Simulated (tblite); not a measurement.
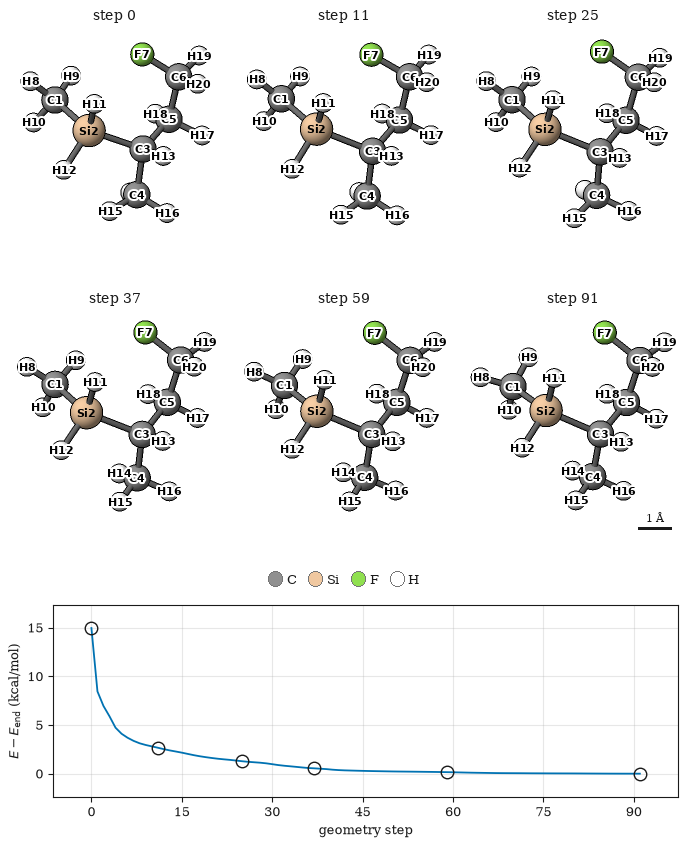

Frames of a relaxation of C₅H₁₃FSi, marked on the history of the run. Style: ball-and-stick. Shown face on.

Theory: GFN2-xTB geometry optimisation, gas phase in tblite 0.8.0. 

**Describe the path.**

After 91 geometry steps the energy has fallen by 15.0 kcal/mol. The largest moves after the best rigid fit, 0.60 Å, are those of H10 and H16. By element the largest moves are H 0.60 Å, F 0.27 Å, Si 0.19 Å, C 0.13 Å. Some distances before and after: Si2–C3 1.834 → 1.921 Å, C1–Si2 1.834 → 1.896 Å, C1–H10 1.142 → 1.087 Å, C3–C5 1.481 → 1.530 Å. Among the angles between lasting bonds that change: C1–Si2–C3 117.2° → 110.4°, Si2–C1–H9 117.5° → 111.2°, C3–C5–H18 115.1° → 109.8°. Among other motions, groups turn about C1–Si2 by about 30°, C3–C4 by about 25°. From step 0 to 11: H15 moves most (0.16 Å), energy −12.3 kcal/mol. From step 11 to 25: H16 moves most (0.23 Å), energy −1.39 kcal/mol. From step 25 to 37: H14 moves most (0.25 Å), energy −0.73 kcal/mol. From step 37 to 59: H14 moves most (0.17 Å), energy −0.39 kcal/mol. From step 59 to 91: H8 moves most (0.19 Å), energy −0.16 kcal/mol.

```
step  E − E(0), kcal/mol
   0                0.00
   1               -6.51
   2               -8.01
   3               -9.07
   4              -10.24
   5              -10.86
   6              -11.27
   7              -11.59
   8              -11.84
   9              -12.01
  10              -12.15
  14              -12.68
  19              -13.27
  23              -13.54
  27              -13.79
  31              -14.08
  36              -14.38
  40              -14.55
  44              -14.65
  48              -14.71
  53              -14.75
  57              -14.78
  61              -14.83
  65              -14.88
  70              -14.91
  74              -14.92
  78              -14.93
  82              -14.94
  87              -14.96
  91              -14.96
```

Cost: the GFN2-xTB geometry optimisation behind this (20 atoms in its input) took 0.65 s of wall time on one thread of Arm Neoverse V1, with a peak memory of 0.18 GiB. The host was shared, so the time is rough.
